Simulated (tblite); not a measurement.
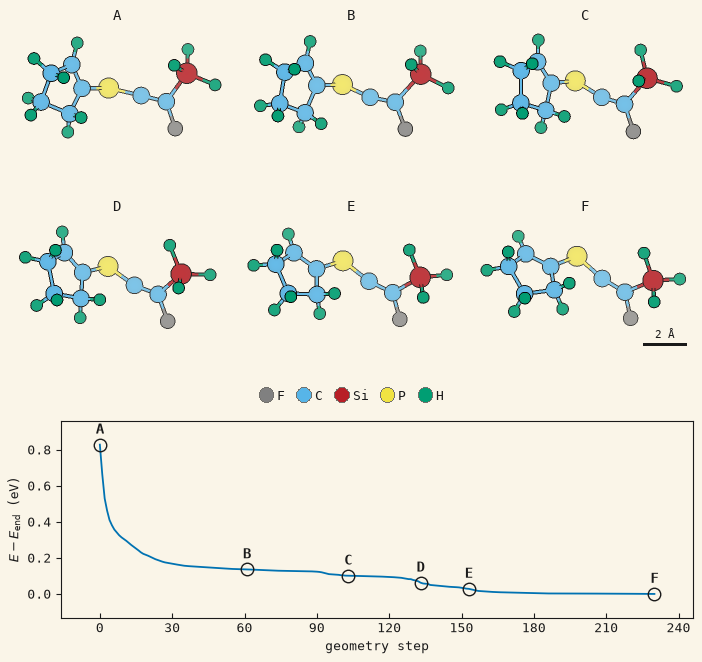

Frames of a relaxation of C₇H₁₀FPSi, marked on the history of the run. The picture is a ball-and-stick view, seen at a tilt.

Theory: GFN2-xTB geometry optimisation, gas phase in tblite 0.8.0. 

What happens along the run?

Answer. The atom that moves furthest after the best rigid fit is an H atom (2.23 Å). Largest moves by element: H 2.23 Å, C 1.09 Å, P 1.08 Å, Si 0.83 Å, F 0.81 Å. Some distances before and after: C–Si 1.836 → 1.903 Å, C–P 1.865 → 1.812 Å, H–Si 1.488 → 1.464 Å, C–H 1.098 → 1.077 Å. Bond angles that change, for instance: C–P–C 114.2° → 99.6°, F–C–Si 124.9° → 112.1°, Si–C–C 117.3° → 126.6°. Among other motions, torsion angles change about C–P by about 75°, C–Si by about 55°, C–C by about 25°. After 230 geometry steps the energy has fallen by 0.828 eV. From step 0 to 61: an H atom moves most (0.75 Å), energy −0.692 eV. From step 61 to 103: an H atom moves most (0.93 Å), energy −0.035 eV. From step 103 to 133: an H atom moves most (0.85 Å), energy −0.039 eV. From step 133 to 153: an H atom moves most (0.72 Å), energy −0.034 eV. From step 153 to 230: H atoms move most (0.55 Å), energy −0.028 eV.

```tsv
step	E − E(0), eV
0	0.0000
1	-0.1642
2	-0.2984
3	-0.3655
4	-0.4176
5	-0.4469
6	-0.4707
7	-0.4870
8	-0.5025
9	-0.5143
10	-0.5238
22	-0.6294
33	-0.6673
45	-0.6810
56	-0.6898
68	-0.6960
79	-0.7003
91	-0.7058
103	-0.7270
114	-0.7304
126	-0.7409
137	-0.7782
149	-0.7918
161	-0.8153
172	-0.8210
184	-0.8250
195	-0.8257
207	-0.8262
218	-0.8268
230	-0.8280
```

Time and hardware: the GFN2-xTB geometry optimisation behind this (20 atoms in its input) needed 3.7 s of wall time on one thread of Arm Neoverse N1, with a peak memory of 0.18 GiB. The host was shared, so the time is rough.
